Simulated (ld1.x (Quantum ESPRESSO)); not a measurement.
## Run report: Mn, pseudopotential generation

Manganese (Mn, Z = 25), core [Ar], reference valence 3d5 4s1.5 4p0 (an ion of charge +0.5), valence charge 7. Level asked for: PAW potential, LDA (PZ), fully relativistic, made with ld1.x (Quantum ESPRESSO) 7.5.

**Input file**
```
 &input
   title='Mn', zed=25., rel=2, dft='PZ', iswitch=3,
   config='[Ar] 3d5 4s1.5 4p0 4f-2', rel_dist='average',
   nld=7, rlderiv=3.05, eminld=-3.0, emaxld=5.0, deld=0.02
 /
 &inputp
   pseudotype=3, lpaw=.true., tm=.true., lloc=3,
   nlcc=.true., new_core_ps=.true.,
   which_augfun='PSQ', rmatch_augfun=1.00,
   file_pseudopw='Mn.UPF', file_wfcaegen='ae.wfc', file_wfcncgen='nc.wfc', file_beta='beta', file_chi='chi', file_wfcusgen='us.wfc'
 /
7
4S  1  0   1.50   0.00  2.30  2.80  0.0
4S  1  0   0.00   1.80  2.30  2.80  0.0
4P  2  1   0.00   0.00  2.30  2.50  0.0
4P  2  1   0.00   3.60  2.30  2.50  0.0
3D  3  2   5.00   0.00  1.00  1.25  0.0
3D  3  2   0.00   4.35  1.00  1.25  0.0
4F  4  3  -2.00   0.35  2.40  2.40  0.0
 &test
   configts(1)='3d5 4s1.5 4p0'
 /
```

Hardware: 1 CPU thread, shared host.

Command:
```bash
ld1.x < Mn.in > Mn.out
```

**Output**
```
     Program LD1 v.7.5
     --------------------------- All-electron run ----------------------------

     Mn
     dirac relativistic calculation

     atomic number is 25.00
     dft =PZ   lsd =0 sic =0 latt =0  beta=0.20 tr2=1.0E-14
     Exchange-correlation= PZ
                           (   1   1   0   0   0   0   0)
     mesh =1187 r(mesh) = 100.09544 a.u. xmin = -7.00 dx = 0.01250
     1 Ry =  13.60569312 eV, c = 137.03599908

     n l j   nl                  e(Ry)          e(Ha)          e(eV)
     Spin orbit split results
     1 0 0.5 1S 1( 2.00)      -471.6634      -235.8317     -6417.3073
     2 0 0.5 2S 1( 2.00)       -54.8242       -27.4121      -745.9216
     2 1 0.5 2P 1( 2.00)       -47.0728       -23.5364      -640.4576
     2 1 1.5 2P 1( 4.00)       -46.3081       -23.1540      -630.0537
     3 0 0.5 3S 1( 2.00)        -6.5670        -3.2835       -89.3488
     3 1 0.5 3P 1( 2.00)        -4.3584        -2.1792       -59.2991
     3 1 1.5 3P 1( 4.00)        -4.2643        -2.1322       -58.0190
     3 2 1.5 3D 1( 2.00)        -0.8088        -0.4044       -11.0047
     3 2 2.5 3D 1( 3.00)        -0.8000        -0.4000       -10.8849
     4 0 0.5 4S 1( 1.50)        -0.6333        -0.3166        -8.6161
     4 1 0.5 4P 1( 0.00)        -0.3186        -0.1593        -4.3348
     4 1 1.5 4P 1( 0.00)        -0.3141        -0.1571        -4.2741
     Averaged results
     1 0     1S 1( 2.00)      -471.6634      -235.8317     -6417.3073
     2 0     2S 1( 2.00)       -54.8242       -27.4121      -745.9216
     2 1     2P 1( 6.00)       -46.5630       -23.2815      -633.5217
     3 0     3S 1( 2.00)        -6.5670        -3.2835       -89.3488
     3 1     3P 1( 6.00)        -4.2957        -2.1478       -58.4457
     3 2     3D 1( 5.00)        -0.8035        -0.4018       -10.9328
     4 0     4S 1( 1.50)        -0.6333        -0.3166        -8.6161
     4 1     4P 1( 0.00)        -0.3156        -0.1578        -4.2943

     final scf error:  5.3E-15 reached in  32 iterations

     Etot =   -2312.061306 Ry,   -1156.030653 Ha,  -31457.196606 eV

     Ekin =    2340.575092 Ry,    1170.287546 Ha,   31845.146435 eV
     Encl =   -5521.299345 Ry,   -2760.649673 Ha,  -75121.104534 eV
     Eh   =     967.979797 Ry,     483.989899 Ha,   13170.036073 eV
     Exc  =     -99.316850 Ry,     -49.658425 Ha,   -1351.274580 eV

     normalization and overlap integrals

     s(1S/1S) =  1.000000  <r> =   0.0610  <r2> =    0.0050  r(max) =   0.0400
     s(2S/2S) =  1.000000  <r> =   0.2799  <r2> =    0.0926  r(max) =   0.2331
     s(2P/2P) =  1.000000  <r> =   0.2454  <r2> =    0.0742  r(max) =   0.1861
     s(2P/2P) =  1.000000  <r> =   0.2484  <r2> =    0.0759  r(max) =   0.1885
     s(3S/3S) =  1.000000  <r> =   0.8533  <r2> =    0.8416  r(max) =   0.7361
     s(3P/3P) =  1.000000  <r> =   0.8993  <r2> =    0.9556  r(max) =   0.7454
     s(3P/3P) =  1.000000  <r> =   0.9086  <r2> =    0.9754  r(max) =   0.7547
     s(3D/3D) =  1.000000  <r> =   1.2018  <r2> =    1.9304  r(max) =   0.7547
     s(3D/3D) =  1.000000  <r> =   1.2080  <r2> =    1.9511  r(max) =   0.7547
     s(4S/4S) =  1.000000  <r> =   2.9111  <r2> =    9.7444  r(max) =   2.4136
     s(4P/4P) =  1.000000  <r> =   3.7866  <r2> =   16.6818  r(max) =   3.0991
     s(4P/4P) =  1.000000  <r> =   3.8203  <r2> =   16.9737  r(max) =   3.0991

     ------------------------ End of All-electron run ------------------------

     --------------------- Generating PAW atomic setup --------------------

      Generating local pot.: lloc=3, j= 2.50, matching radius rcloc =   2.4000

      Generating local pot.: lloc=3, j= 3.50, matching radius rcloc =   2.4000

      Computing core charge for nlcc:

       r > 1.07 : true rho core
      Core charge pseudized with two Bessel functions
      Integrated core pseudo-charge :  10.40

     Fully relativistic calculation: |psi|^2

     Wfc 4S LC norm =  0.99996676 SC norm =  0.00003141 missing  0.00000183
     Speed at rcutus      0.371 a.u.,  v/c =  0.002706,  (v/c)^2 =  0.00000732

     Wfc 4P LC norm =  0.99998038 SC norm =  0.00001945 missing  0.00000016
     Speed at rcutus      0.485 a.u.,  v/c =  0.003539,  (v/c)^2 =  0.00001252

     Wfc 4P LC norm =  0.99998069 SC norm =  0.00001588 missing  0.00000343
     Speed at rcutus      0.481 a.u.,  v/c =  0.003509,  (v/c)^2 =  0.00001231

     Wfc 3D LC norm =  0.99983319 SC norm =  0.00016679 missing  0.00000002
     Speed at rcutus      1.426 a.u.,  v/c =  0.010407,  (v/c)^2 =  0.00010830

     Wfc 3D LC norm =  0.99983439 SC norm =  0.00016525 missing  0.00000036
     Speed at rcutus      1.429 a.u.,  v/c =  0.010425,  (v/c)^2 =  0.00010869
      Wfc-us  4S rcutus= 2.804  Estimated cut-off energy=     5.91 Ry
      Wfc-us  4S rcutus= 2.804  Estimated cut-off energy=    12.64 Ry
      Wfc-us  4P rcutus= 2.475  Estimated cut-off energy=    11.74 Ry
      Wfc-us  4P rcutus= 2.475  Estimated cut-off energy=    11.72 Ry
      Wfc-us  4P rcutus= 2.475  Estimated cut-off energy=    22.32 Ry
      Wfc-us  4P rcutus= 2.475  Estimated cut-off energy=    22.13 Ry
      Wfc-us  3D rcutus= 1.260  Estimated cut-off energy=    71.98 Ry
      Wfc-us  3D rcutus= 1.260  Estimated cut-off energy=    71.96 Ry
      Wfc-us  3D rcutus= 1.260  Estimated cut-off energy=   130.44 Ry
      Wfc-us  3D rcutus= 1.260  Estimated cut-off energy=   130.30 Ry

     Required augmentation: PSQ   radius:    1.000000

     Q pseudized with Bessel functions
     Expected ecutrho=     422.8731 due to l1=  2   l2=  2

 %%%%%%%%%%%%%%%%%%%%%%%%%%%%%%%%%%%%%%%%%%%%%%%%%%%%%%%%%%%%%%%%%%%%%%%%%%%%%%
     Error in routine new_paw_hamiltonian (1):
     negative rho
 %%%%%%%%%%%%%%%%%%%%%%%%%%%%%%%%%%%%%%%%%%%%%%%%%%%%%%%%%%%%%%%%%%%%%%%%%%%%%%

     stopping ...
```

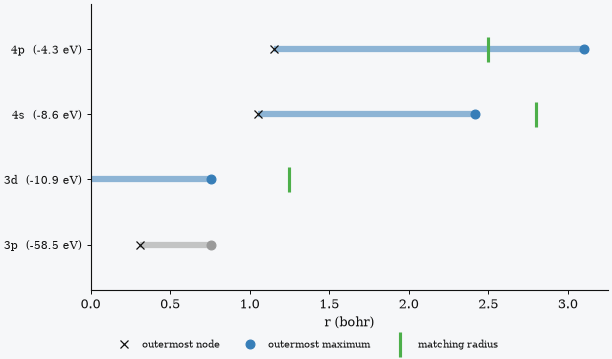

Figure 1. Outer shells of the all-electron reference atom: each bar runs from the outermost node (or the nucleus) to the outermost maximum of u(r); the tick is the radius chosen for the pseudo-wave. Shells without a tick have no pseudo-wave of their own. Levels, nodes and maxima are from ld1.x, scalar-relativistic.

- Radii against the shells: 3d: 1.25 bohr, outside the maximum; 4s: 2.80 bohr, outside the maximum; 4p: 2.50 bohr, between node and maximum.

**Outcome**

| quantity | value |
| --- | --- |
| outcome | ended with an error |

**Diagnosis**

The generator stopped with the message “new_paw_hamiltonian: negative rho”. In words: the spherical valence density built from the smooth waves and the augmentation charge turned negative at some radius.

The calculation behind this lasted 0.25 s of wall time on one thread (processor not recorded).
